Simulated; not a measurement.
GeB2C2

Input

```
crystal:
  lattice:
    - [1.3656119471, 0.7884364253, 8.7563750506]
    - [-1.3656119471, 0.7884364253, 8.7563750506]
    - [0.0, -1.5768728505, 8.7563750506]
  atoms:
    - { symbol: Ge, position: [0.0, 0.0, 0.0] }
    - { symbol: B, position: [0.7537241181, 0.7537241181, 0.7537241181] }
    - { symbol: B, position: [0.2462758819, 0.2462758819, 0.2462758819] }
    - { symbol: C, position: [0.9165858901, 0.9165858901, 0.9165858901] }
    - { symbol: C, position: [0.0834141099, 0.0834141099, 0.0834141099] }
basis:
  ecutwfc: 420
kpoints:
  mp_grid: { grid: [12, 12, 12] }
  band_path:
    path:
      - [[0.0, 0.0, 0.0], [0.5, 0.5, 0.5], [0.82792836, 0.17207164, 0.5]]
      - [[0.5, -0.17207164, 0.17207164], [0.5, 0.0, 0.0], [0.0, 0.0, 0.0], [0.33603582, -0.33603582, 0.0]]
      - [[0.66396418, 0.0, 0.33603582], [0.5, 0.0, 0.5], [0.0, 0.0, 0.0]]
    npoints: 14
hamiltonian:
  xc: pbesol
scf:
  occupations: { method: gaussian, width: 0.1 }
  n_extra_bands: 12
output:
  forces: true
  stress: true
  eigenvalues: true
  populations: true
  dos: { projected: true, de: 0.02, nscf_kmesh: { grid: [15, 15, 15] } }
  bader: true
  write_density: true
  write_potential: true
  elf: true
  volumetric_format: npy
```

Launched as:

```sh
dft run input.yaml --threads 1 --pin off --max-ram 2560MiB --backend cpu --events-out ev --progress --plain --runs-dir out
```

Below, planes, directions and counts refer to the conventional cell (a = 2.73 Å, b = 2.73 Å, c = 26.27 Å, α = 90.00°, β = 90.00°, γ = 120.00°).

Space group R-3m; a cell that goes back to a database of computed crystals (as listed there, or changed since), not necessarily the ambient phase; a generated structure, not necessarily the stable one; computed pressure about −3 GPa in this cell.

All numbers below come from DFT PBEsol, scalar-relativistic, plane waves, PAW.

Q: What can the converged valence pseudo-density and electron localisation function tell about the bonding?

A: Ge–C (2.19 Å): ρ is about 0.51 e/Å³ halfway; the ELF peaks at about 0.70 in the valence shell of C, 0.8 Å from its nucleus, and is about 0.55 at the midpoint.
Bader's partition of the density gives Ge +0.45, B +1.85 and C −2.08 e.

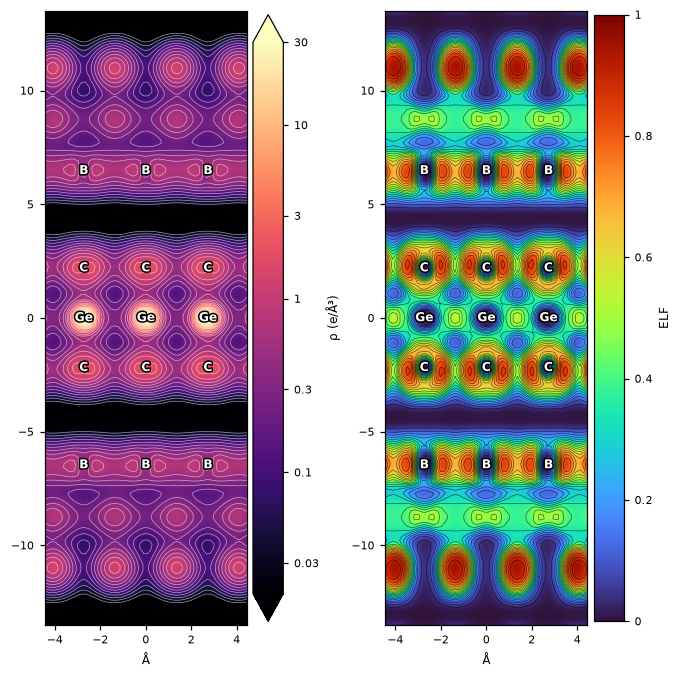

Computed valence pseudo-density and electron localisation function on the (010) plane of the conventional cell, in this order. Atoms just off the plane (Ge, 0.8 Å away, B, 0.8 Å away and C, 0.8 Å away) can leave unmarked features too.

Core electrons are frozen (PAW), and the valence fields are smoothed inside the atomic spheres.

Run time: the PBEsol single point behind this (5 atoms in its input) needed 1.9 min on one thread of Intel Xeon Platinum 8259CL (Skylake/Cascade Lake), with a peak memory of 0.62 GiB. The host was shared, so the time is rough. The program was a development build.
